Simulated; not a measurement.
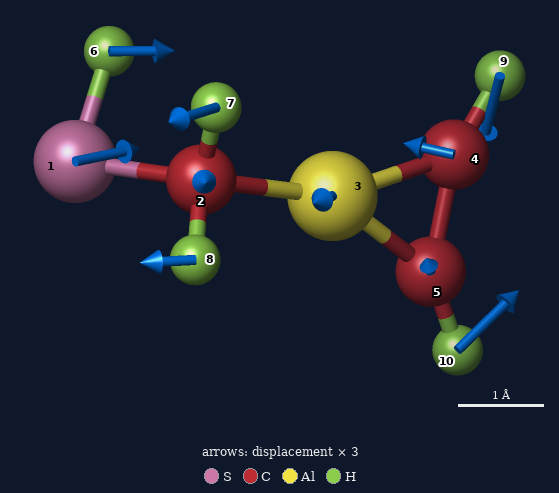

A relaxation of C$_{3}$H$_{5}$AlS (coarse preliminary run). The starting structure is drawn; blue arrows show the displacements, 3 times their true length. The two geometries are superimposed by the best rigid fit.

A ball-and-stick model, seen at a tilt.

The start comes from a force field.

Level of theory: RKS PBE-D4/def2-SVP.

The input:
```yaml
crystal:
  periodic: [false, false, false]
  atoms:
    - {symbol: S, position_ang: [-1.647500, -1.856100, -0.937600]}
    - {symbol: C, position_ang: [-0.196100, -1.658700, 0.056000]}
    - {symbol: Al, position_ang: [0.384100, 0.243300, 0.062500]}
    - {symbol: C, position_ang: [0.520200, 1.986300, 0.615400]}
    - {symbol: C, position_ang: [1.249100, 1.724600, -0.567500]}
    - {symbol: H, position_ang: [-2.482300, -1.077000, -0.029000]}
    - {symbol: H, position_ang: [-0.371900, -1.991100, 1.097500]}
    - {symbol: H, position_ang: [0.646800, -2.269300, -0.388000]}
    - {symbol: H, position_ang: [0.079700, 2.708700, 1.386300]}
    - {symbol: H, position_ang: [1.901000, 2.138100, -1.292600]}
basis:
  gaussian: {orbitals: def2-SVP}
hamiltonian: {xc: pbe, dispersion: d4}
relax: {f_tol: 0.03, max_steps: 200}
```

Run as
```bash
dft run in.yaml --threads 4 --pin off --events-out ev --progress --plain --max-ram 10444MiB
```

### What did the optimiser do to the structure, and how much energy did it gain?

The atom that moves furthest after the best rigid fit is H9 (0.42 Å). Largest moves by element: H 0.42 Å, S 0.34 Å, C 0.21 Å, Al 0.17 Å. Among the contacts that change: S1–C2 1.770 → 1.872 Å, S1–H6 1.459 → 1.365 Å, C5–H10 1.059 → 1.108 Å, Al3–C4 1.834 → 1.882 Å. Among the angles between lasting bonds that change: C5–C4–H9 151.5° → 127.8°, Al3–C4–H9 140.8° → 163.9°, S1–C2–Al3 110.4° → 92.5°. After 9 accepted moves (10 points after the start) the energy has fallen by 0.893 eV. The largest force component goes from 2.2 to 0.013 eV/Å. The line search rejected the trial step at point 9 of the run, counted from 0. The run took 8.5 s on 4 threads of INTEL XEON PLATINUM 8581C @ 2.10GHz, with other jobs on the host.

Hardware used: 4 threads of Intel Xeon Platinum 8581C. The machine was shared, and the program was a development build.
